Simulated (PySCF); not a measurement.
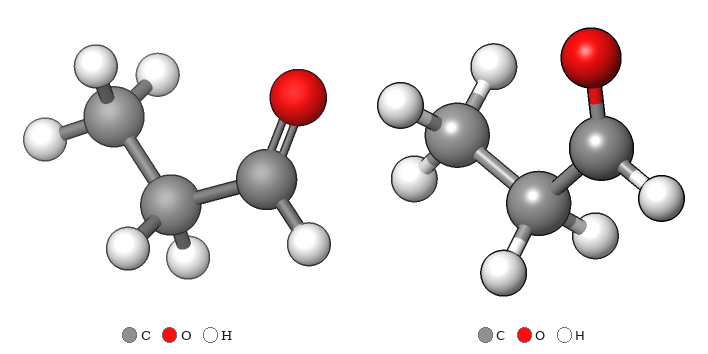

Simulated data, not a measurement (program: PySCF).

Two views of one molecule.

### Give the formula.

C₃H₆O, 10 atoms: 3 carbon, 6 hydrogen and 1 oxygen.

### Name functional groups in it.

Among them: aldehyde.

The PBE0-D3(BJ)/def2-SVP geometry optimisation behind this (10 atoms in its input) took 19 s of wall time on one thread (processor not recorded).
